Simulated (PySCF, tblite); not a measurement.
**C6H15P3: geometry, infrared bands and NMR shifts**

Wanted: the infrared bands and NMR shifts of C6H15P3 (`C=CPCPCP(C)C`), by calculation.

Computed with tblite 0.8.0 and PySCF 2.14.0, with density-fitted response routines of our own, on a single molecule in the gas phase. Atoms count from 0, in the outputs and in this text.

## (1) Starting geometry

24 atoms, charge 0, multiplicity 1; geometry from: force field or distance geometry start.

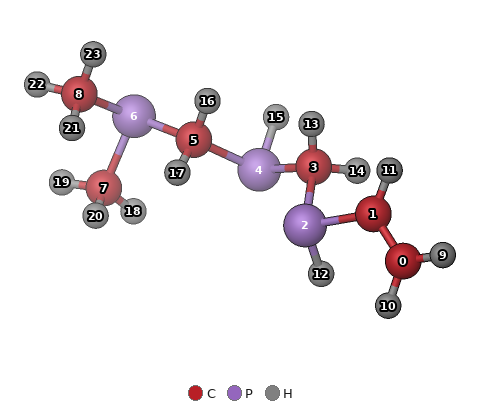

As it starts; carbon red, phosphorus purple, hydrogen grey, atoms numbered.

## (2) Relaxing the molecule with GFN2-xTB

What the job is given:

```
{"job": {"kind": "relax", "xc": "GFN2-xTB", "basis": "xTB"}, "charge": 0, "multiplicity": 1}
C      5.043200    -0.890300     0.759100
C      4.012000    -0.030400     0.591500
P      2.304600    -0.692900     0.453800
C      1.632900     0.467100    -0.857900
P     -0.024200    -0.012300    -1.537000
C     -1.117400     0.511100    -0.134700
P     -2.915100     0.631600    -0.573100
C     -3.355300    -1.148200    -0.605000
C     -3.589200     1.073200     1.078000
H      6.046700    -0.518900     0.862100
H      4.893100    -1.965300     0.802100
H      4.211400     1.030500     0.577100
H      2.534000    -1.811000    -0.365700
H      1.583100     1.472700    -0.442100
H      2.337600     0.493700    -1.683400
H     -0.225300     1.135300    -2.338300
H     -0.791000     1.506000     0.210300
H     -0.981000    -0.188600     0.703300
H     -2.931200    -1.638000    -1.482000
H     -4.443200    -1.266200    -0.657600
H     -3.012400    -1.673300     0.286800
H     -3.247000     0.397200     1.859800
H     -4.681400     1.052500     1.071500
H     -3.296700     2.084200     1.348900
```

Launch:

```sh
OMP_NUM_THREADS=1 python probes_run.py task.json out
```

One launch serves the whole session: the jobs run in the order shown.

Output:

```text
step      E/eV     max force
  0    -761.35140    1.942
  1    -761.40561    1.370
  2    -761.43920    0.498
  3    -761.45979    0.344
  4    -761.47351    0.346
  5    -761.48396    0.224
  6    -761.49039    0.178
  7    -761.49456    0.146
  8    -761.49829    0.157
  9    -761.50231    0.137
 10    -761.50630    0.119
 11    -761.50964    0.158
 12    -761.51257    0.134
 13    -761.51587    0.145
 14    -761.51962    0.174
 15    -761.52297    0.151
 16    -761.52534    0.106
 17    -761.52719    0.091
 18    -761.52923    0.118
 19    -761.53143    0.145
 20    -761.53305    0.107
 21    -761.53392    0.054
 22    -761.53453    0.052
 23    -761.53524    0.091
 24    -761.53610    0.109
 25    -761.53696    0.088
 26    -761.53776    0.063
 27    -761.53861    0.071
 28    -761.53963    0.087
 29    -761.54068    0.091
 30    -761.54151    0.057
 31    -761.54214    0.058
 32    -761.54278    0.069
 33    -761.54357    0.089
 34    -761.54438    0.080
 35    -761.54499    0.062
 36    -761.54539    0.047
 37    -761.54577    0.045
 38    -761.54625    0.056
 39    -761.54680    0.072
 40    -761.54729    0.054
 41    -761.54768    0.041
 42    -761.54807    0.048
 43    -761.54860    0.072
 44    -761.54927    0.089
 45    -761.54992    0.067
 46    -761.55044    0.048
 47    -761.55091    0.045
 48    -761.55147    0.061
 49    -761.55211    0.064
 50    -761.55263    0.047
 51    -761.55299    0.038
 52    -761.55332    0.045
 53    -761.55376    0.055
 54    -761.55425    0.049
 55    -761.55464    0.046
 56    -761.55487    0.030
 57    -761.55507    0.038
 58    -761.55530    0.038
 59    -761.55559    0.037
 60    -761.55587    0.037
 61    -761.55614    0.032
 62    -761.55645    0.047
 63    -761.55680    0.042
 64    -761.55709    0.041
 65    -761.55725    0.025
 66    -761.55734    0.021
 67    -761.55744    0.022
 68    -761.55755    0.029
 69    -761.55768    0.030
 70    -761.55779    0.030
 71    -761.55790    0.036
 72    -761.55800    0.036
 73    -761.55812    0.028
 74    -761.55820    0.021
 75    -761.55826    0.018
 76    -761.55835    0.022
 77    -761.55849    0.035
 78    -761.55869    0.047
 79    -761.55890    0.046
 80    -761.55907    0.029
 81    -761.55919    0.023
 82    -761.55929    0.024
 83    -761.55939    0.026
 84    -761.55948    0.023
 85    -761.55955    0.016
 86    -761.55962    0.018
 87    -761.55971    0.020
 88    -761.55980    0.024
 89    -761.55989    0.021
 90    -761.55994    0.013
 91    -761.55999    0.015
 92    -761.56004    0.014
 93    -761.56009    0.018
 94    -761.56015    0.018
 95    -761.56019    0.016
 96    -761.56024    0.016
 97    -761.56028    0.014
 98    -761.56033    0.014
 99    -761.56036    0.012
100    -761.56038    0.012
101    -761.56041    0.013
102    -761.56043    0.016
103    -761.56046    0.012
104    -761.56048    0.009
```

Along the way: (not every step is listed)

```tsv
step	energy from step 0 (eV)	largest force (eV/Å)
0	0.0000	1.9419
1	-0.0542	1.3702
2	-0.0878	0.4977
3	-0.1084	0.3441
4	-0.1221	0.3455
5	-0.1326	0.2244
6	-0.1390	0.1779
7	-0.1432	0.1460
8	-0.1469	0.1571
17	-0.1758	0.0908
26	-0.1864	0.0634
35	-0.1936	0.0619
44	-0.1979	0.0885
53	-0.2024	0.0551
62	-0.2051	0.0469
71	-0.2065	0.0359
80	-0.2077	0.0291
89	-0.2085	0.0207
98	-0.2089	0.0139
99	-0.2090	0.0120
100	-0.2090	0.0122
101	-0.2090	0.0135
102	-0.2090	0.0159
103	-0.2091	0.0122
104	-0.2091	0.0088
```

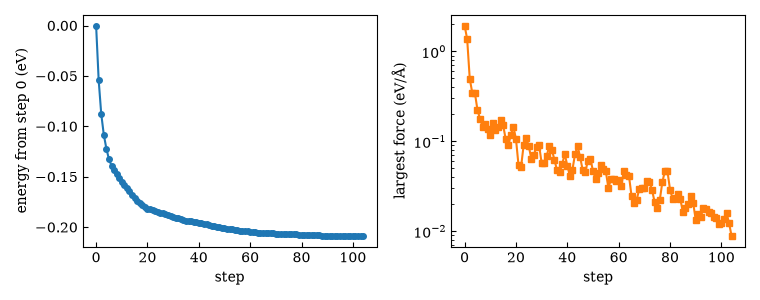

Energy and force, step by step.

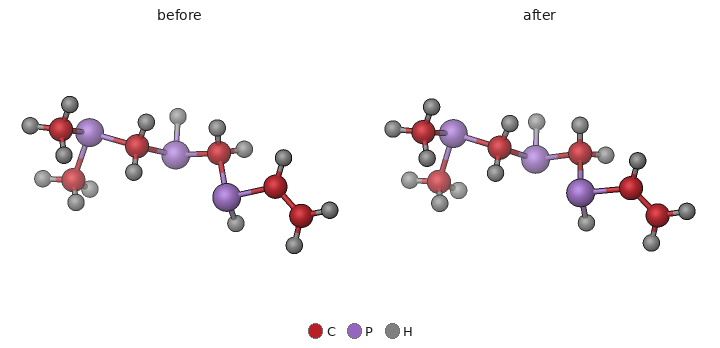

Before and after, at one scale.

Distances of close pairs at the start and the end, largest changes first:

```tsv
bond	before (Å)	after (Å)	change (Å)
C0–C1	1.353	1.323	-0.030
C1–P2	1.837	1.815	-0.021
P6–C8	1.837	1.851	+0.014
P6–C7	1.834	1.846	+0.012
P4–H15	1.414	1.403	-0.011
P2–C3	1.875	1.865	-0.010
C0–H10	1.086	1.078	-0.008
C3–H14	1.086	1.094	+0.008
```

The next job starts from the end point, and lists it.

## (3) Infrared spectrum with GFN2-xTB

What the job is given:

```
{"job": {"kind": "ir", "xc": "GFN2-xTB", "basis": "xTB"}, "charge": 0, "multiplicity": 1}
C      4.853233    -0.897324     0.587523
C      3.852553    -0.035824     0.672886
P      2.089328    -0.466387     0.636388
C      1.638839     0.499480    -0.894646
P     -0.028125    -0.101335    -1.466050
C     -1.032841     0.538600    -0.049682
P     -2.812214     0.657629    -0.582109
C     -3.187602    -1.148490    -0.636635
C     -3.523936     1.039898     1.083086
H      5.883191    -0.586235     0.662875
H      4.682725    -1.952160     0.442742
H      4.044369     1.018679     0.843073
H      2.244075    -1.691387    -0.022215
H      1.603543     1.566122    -0.648913
H      2.381338     0.333035    -1.680189
H     -0.276381     0.991456    -2.309911
H     -0.682270     1.533675     0.242305
H     -0.925278    -0.141610     0.802765
H     -2.641033    -1.594616    -1.466029
H     -4.253960    -1.282945    -0.810192
H     -2.902518    -1.638916     0.293627
H     -3.160031     0.342356     1.836798
H     -4.608988     0.980961     1.025751
H     -3.249752     2.055103     1.364209
```

Output:

```text
mode    cm-1     km/mol
  1      19.2      1.30
  2      29.4      1.39
  3      38.6      0.98
  4      67.7      2.32
  5      69.5      0.87
  6     117.2      0.22
  7     131.6      1.43
  8     162.3      0.02
  9     174.7      0.85
 10     190.2      0.07
 11     235.5      0.08
 12     247.2      0.02
 13     289.1      0.04
 14     320.1      0.85
 15     337.6      1.86
 16     537.4      2.32
 17     653.6     15.43
 18     664.7      1.57
 19     681.5      0.37
 20     695.3      4.19
 21     714.6     19.38
 22     731.5     28.88
 23     738.1     29.29
 24     744.9     32.75
 25     763.8     73.38
 26     818.5      8.84
 27     837.1      5.14
 28     842.0     10.32
 29     848.9      1.87
 30     867.7     17.33
 31     891.6     17.74
 32     906.1     65.70
 33     917.7     49.26
 34     940.2     38.63
 35    1005.4     19.98
 36    1016.7      6.36
 37    1032.3      3.06
 38    1055.8      2.17
 39    1110.8      4.53
 40    1119.2      1.00
 41    1245.1      9.88
 42    1317.4      0.69
 43    1320.3      0.42
 44    1389.5      1.29
 45    1395.3      0.24
 46    1399.2      0.81
 47    1434.4      0.70
 48    1444.8      2.61
 49    1448.7      6.79
 50    1459.6      4.46
 51    1656.1      0.85
 52    2231.9    160.74
 53    2263.2    148.66
 54    2898.4     12.08
 55    2908.5      5.04
 56    2915.3      9.57
 57    2929.4      6.39
 58    2980.8      0.67
 59    2985.6     19.05
 60    3007.4     11.75
 61    3010.8      5.98
 62    3012.8     17.84
 63    3013.7     22.49
 64    3018.1     21.50
 65    3082.1     21.33
 66    3106.5     39.51
```

Which atoms move in the most intense modes:

```tsv
cm⁻¹	km/mol	atoms
745	32.8	C7 26 %, P6 24 %, C8 13 %
764	73.4	C5 53 %, P4 16 %
906	65.7	H15 24 %, H12 20 %, C3 13 %
918	49.3	H19 15 %, H18 14 %, H15 11 %
940	38.6	H20 20 %, H21 15 %
2232	160.7	H15 94 %
2263	148.7	H12 94 %
3106	39.5	H10 60 %, H9 30 %
```

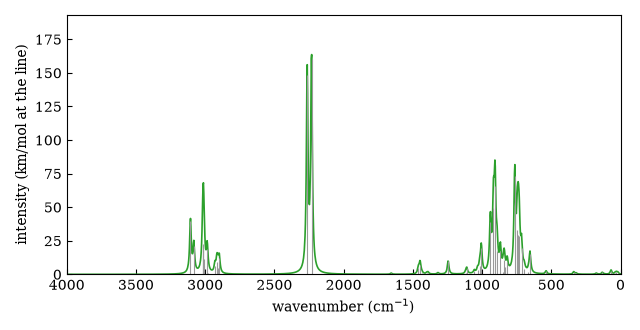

The infrared spectrum from these modes, unscaled. Lines are broadened to a width of 14 cm⁻¹ (Lorentzian).

## (4) Shielding tensors: PBE0/pcSseg-1

The job, as its differences from that of step 3:

```diff
@@ -1,2 +1,2 @@
-{"job": {"kind": "ir", "xc": "GFN2-xTB", "basis": "xTB"}, "charge": 0, "multiplicity": 1}
+{"job": {"kind": "nmr", "xc": "PBE0", "basis": "pcSseg-1"}, "charge": 0, "multiplicity": 1}
 C      4.853233    -0.897324     0.587523
```

Method: GIAO PBE0/pcSseg-1 NMR shielding, non-relativistic, gas phase.

Output:

```text
coarse grid: 20688 points
cycle   1  E = -1260.8094607574  dE =  6.919e-01  |g| = 5.017e-01  |ddm| = 4.429e+00
cycle   2  E = -1260.7955566173  dE =  1.390e-02  |g| = 5.497e-01  |ddm| = 8.779e-01
cycle   3  E = -1260.8738432999  dE = -7.829e-02  |g| = 4.624e-02  |ddm| = 4.893e-01
cycle   4  E = -1260.8743472154  dE = -5.039e-04  |g| = 2.300e-02  |ddm| = 9.632e-02
cycle   5  E = -1260.8744792737  dE = -1.321e-04  |g| = 7.502e-03  |ddm| = 3.362e-02
cycle   6  E = -1260.8744939746  dE = -1.470e-05  |g| = 2.308e-03  |ddm| = 1.022e-02
cycle   7  E = -1260.8744951780  dE = -1.203e-06  |g| = 7.659e-04  |ddm| = 2.653e-03
final grid: 183608 points
cycle   8  E = -1260.9321689491  dE = -5.309e-05  |g| = 1.088e-02  |ddm| = 4.959e-02
cycle   9  E = -1260.9321534425  dE =  1.551e-05  |g| = 1.341e-02  |ddm| = 1.990e-02
cycle  10  E = -1260.9321990819  dE = -4.564e-05  |g| = 1.056e-03  |ddm| = 1.191e-02
cycle  11  E = -1260.9321993556  dE = -2.738e-07  |g| = 3.958e-04  |ddm| = 1.513e-03
cycle  12  E = -1260.9321993960  dE = -4.038e-08  |g| = 9.338e-05  |ddm| = 4.068e-04
cycle  13  E = -1260.9321993981  dE = -2.115e-09  |g| = 3.737e-05  |ddm| = 1.487e-04
cycle  14  E = -1260.9321993985  dE = -3.706e-10  |g| = 7.781e-06  |ddm| = 4.674e-05
converged SCF energy = -1260.9321993985

GIAO shielding tensors (ppm)
atom      isotropic    diamagn.    paramagn.     s11        s22        s33       span
  0 C       58.173     251.186    -193.013    -57.149     73.786    157.881    215.030
  1 C       39.737     265.034    -225.297    -80.745     40.015    159.941    240.686
  2 P      389.686     969.566    -579.880    345.206    353.929    469.924    124.718
  3 C      161.315     260.664     -99.349    146.180    162.610    175.154     28.973
  4 P      426.165     968.562    -542.396    372.107    443.111    463.279     91.172
  5 C      152.217     259.649    -107.431    134.149    150.083    172.421     38.272
  6 P      388.399     966.870    -578.471    364.395    375.004    425.798     61.403
  7 C      167.211     253.494     -86.283    153.591    162.287    185.755     32.164
  8 C      165.552     252.637     -87.084    151.633    158.943    186.082     34.449
  9 H       25.857      25.548       0.309     22.201     24.699     30.670      8.469
 10 H       25.734      31.075      -5.341     22.146     24.643     30.413      8.267
 11 H       25.297      31.060      -5.763     22.546     24.272     29.072      6.526
 12 H       27.850      33.910      -6.060     23.488     28.204     31.859      8.370
 13 H       29.644      35.354      -5.710     24.524     29.600     34.808     10.284
 14 H       29.574      33.844      -4.269     24.195     28.509     36.019     11.824
 15 H       27.820      32.054      -4.234     22.255     27.747     33.459     11.204
 16 H       30.001      35.862      -5.860     24.674     30.986     34.344      9.670
 17 H       30.095      35.570      -5.474     24.859     31.618     33.809      8.950
 18 H       30.071      31.460      -1.388     24.553     29.574     36.086     11.533
 19 H       30.592      29.015       1.577     26.157     27.287     38.333     12.176
 20 H       31.104      32.216      -1.111     27.768     29.188     36.357      8.589
 21 H       30.857      31.717      -0.860     27.063     29.612     35.895      8.833
 22 H       30.524      28.310       2.215     25.949     27.202     38.421     12.472
 23 H       30.414      30.504      -0.090     26.048     27.679     37.515     11.467
```

It took 48 s on 1 thread of INTEL XEON PLATINUM 8581C at 2.30GHz, shared host; peak memory 1.2 GiB.

The references, computed at this level on geometries of the same kind, shield at (ppm): 1H TMS 31.72, 13C TMS 186.9, 31P H3PO4 318.4. Their shielding less the atom's gives the shift. The references are single molecules in the gas phase, so shifts against H2O, NH3, PH3, H3PO4 or CFCl3 are not on the usual liquid scales and can be off by tens of ppm. Atoms listed in one row are averaged.

```tsv
atoms	environment	σ (ppm)	δ (ppm)	δ scaled to CDCl3
C1	alkene CH	39.7	147.2	141.7
C0	terminal =CH2 carbon	58.2	128.8	123.7
C5	sp3 CH2 bonded to 2 P	152.2	34.7	32.0
C3	sp3 CH2 bonded to 2 P	161.3	25.6	23.1
C7, C8	methyl carbon bonded to P	166.4	20.5	18.1
H11	hydrogen on an alkene CH	25.30	6.42	6.16
H10	hydrogen on a terminal =CH2 carbon	25.73	5.98	5.75
H9	hydrogen on a terminal =CH2 carbon	25.86	5.86	5.63
H15	hydrogen on a phosphorus bonded to 2 C	27.82	3.90	–
H12	hydrogen on a phosphorus bonded to 2 C	27.85	3.87	–
H13, H14	hydrogen on an sp3 CH2 bonded to 2 P	29.61	2.11	2.09
H16, H17	hydrogen on an sp3 CH2 bonded to 2 P	30.05	1.67	1.68
H18, H19, H20, H21, H22, H23	hydrogen on a methyl carbon bonded to P	30.59	1.12	1.16
P6	phosphorus bonded to 3 C	388.4	-70.0	–
P2	phosphorus bonded to 2 C, H	389.7	-71.3	–
P4	phosphorus bonded to 2 C, H	426.2	-107.8	–
```

The scaled column applies a straight-line fit of computed shieldings to shifts measured in CDCl3 (root-mean-square error 0.16 ppm for H, 1.9 ppm for C).

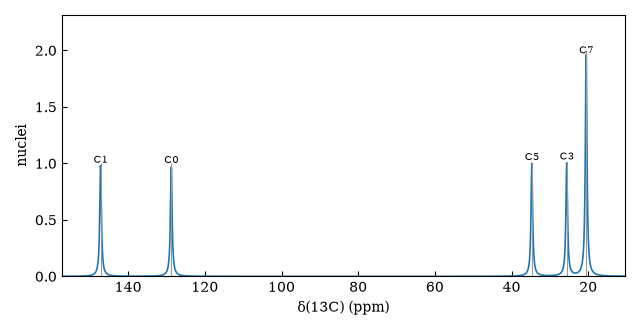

13C lines at the computed shifts, without couplings. Lines are broadened to a width of 0.51 ppm (Lorentzian).

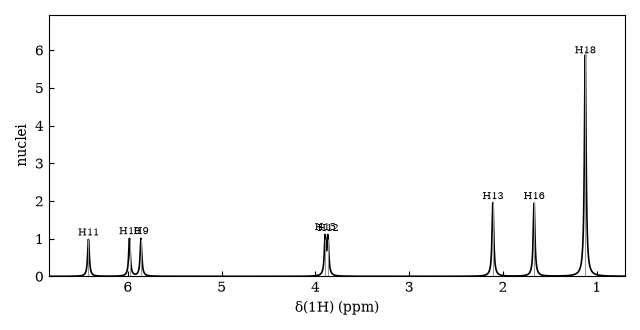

1H lines at the computed shifts, without couplings. Lines are broadened to a width of 0.02 ppm (Lorentzian).

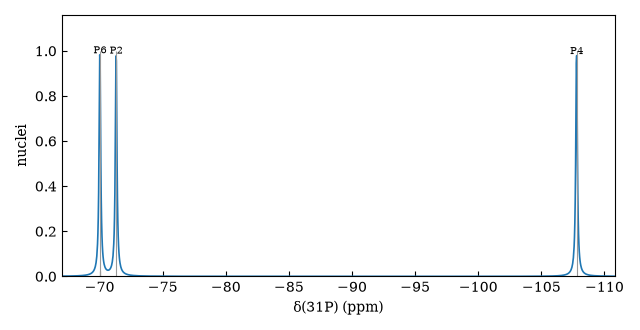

31P lines at the computed shifts, without couplings. Lines are broadened to a width of 0.15 ppm (Lorentzian).

Charges from the same density, by scheme (e):

```tsv
atoms	Mulliken	IAO	Hirshfeld	ESP fit
C0	-0.15	-0.31	-0.10	-0.44
C1	-0.44	-0.33	-0.09	-0.02
P2	0.31	0.36	0.12	-0.19
C3	-0.67	-0.61	-0.16	-0.51
P4	0.26	0.34	0.11	-0.07
C5	-0.67	-0.62	-0.17	-0.35
P6	0.25	0.50	0.15	-0.09
C7, C8	-0.47	-0.61	-0.17	-0.40
```

Hirshfeld charges:

C0 -0.10; C1 -0.09; P2 0.12; C3 -0.16; P4 0.11; C5 -0.17; P6 0.15; C7 -0.17; C8 -0.17; H9 0.05; H10 0.04; H11 0.05; H12 -0.01; H13 0.04; H14 0.04; H15 -0.02; H16 0.04; H17 0.03; H18 0.03; H19 0.04; H20 0.04; H21 0.04; H22 0.04; H23 0.04

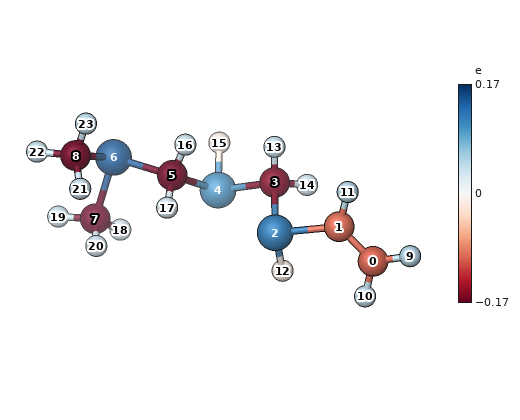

Hirshfeld charges, as colours on the atoms.

Mayer bond orders: C0–C1 1.97, C1–P2 0.97, P2–C3 0.94, C3–P4 0.97, P4–C5 0.95, C5–P6 0.93, P6–C7 0.99, P6–C8 0.99.

## (5) Results

```
                                                               quantity                                               value
                              strongest single infrared mode (GFN2-xTB)                               2232 cm⁻¹, 161 km/mol
                                           zero-point energy (GFN2-xTB)                                      117.9 kcal/mol
13C shifts against TMS (PBE0/pcSseg-1, means over atoms taken as alike)                  147.2, 128.8, 34.7, 25.6, 20.5 ppm
 1H shifts against TMS (PBE0/pcSseg-1, means over atoms taken as alike)  6.42, 5.98, 5.86, 3.90, 3.87, 2.11, 1.67, 1.12 ppm
                               31P shifts against H3PO4 (PBE0/pcSseg-1)                            -70.0, -71.3, -107.8 ppm
```

**Reading.** Over 104 steps the energy fell by 0.209 eV; of the close pairs, C0–C1 changed most, 1.353 to 1.323 Å. No mode is imaginary among the 66: a minimum at this level. The strongest single mode, at 2232 cm⁻¹, moves mainly H15. Unscaled tight-binding wavenumbers are off by several per cent, some by more. Its intensities can rank the bands wrongly. C1 (alkene CH) lies farthest downfield among carbon, at 147.2 ppm; as expected for a trigonal carbon in a double bond. The most deshielded hydrogen is H11 (hydrogen on an alkene CH), at 6.42 ppm: a vinylic proton, deshielded by the sp2 carbon and the C=C anisotropy. At PBE0/pcSseg-1: The widest tensor belongs to C1: span 241 ppm, with a paramagnetic part of -225 ppm.

Hardware used for the timed runs behind this: one thread of Intel Xeon Platinum 8581C. The machines were shared with other jobs.
